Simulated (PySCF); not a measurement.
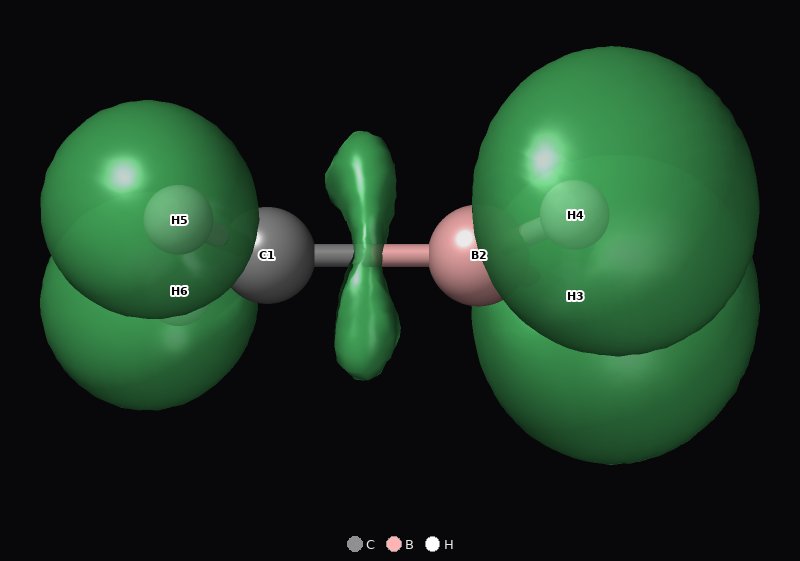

CH4B (SMILES [BH2-]=C) (charge −1). Isosurface of the ELF at 0.9 (green), seen from one side. Core shells and regions of very low density are left out.

Geometry: PBE0-D4/def2-SVPD; the highest occupied orbital lies above zero, a sign that basis and functional describe the outermost electron poorly.

Method: Gaussian-basis quantum chemistry of an isolated molecule with PySCF, energy and nuclear gradient, functional PBE0 in PySCF 2.14.0.

```yaml
atoms:
  - { symbol: C, position_ang: [-0.0496, 0.1886, -1.0258] }
  - { symbol: B, position_ang: [-0.9956, 1.2678, -1.2702] }
  - { symbol: H, position_ang: [-1.7832, 1.2540, -2.2249] }
  - { symbol: H, position_ang: [-1.0682, 2.2629, -0.5377] }
  - { symbol: H, position_ang: [0.6611, 0.1772, -0.1835] }
  - { symbol: H, position_ang: [0.0343, -0.7070, -1.6625] }
```

Q: Describe the localisation domains.

A: At this value the surface marks out one region between bonded B–C atoms (shared pairs) and four regions around hydrogen nuclei.

Values along some short contacts:
C–B (1.46 Å): the ELF peaks at about 0.95 between the atoms; localised, covalent bonding. C–H (1.10 Å): the ELF climbs to about 1 towards the hydrogen, as it does in any bond to H; a covalent bond by its length.

The PySCF run behind this (6 atoms in its input) took 4.5 s (wall time) on 2 threads of Intel Xeon 6975P-C (Granite Rapids). The host was shared with other jobs, which can slow a run.
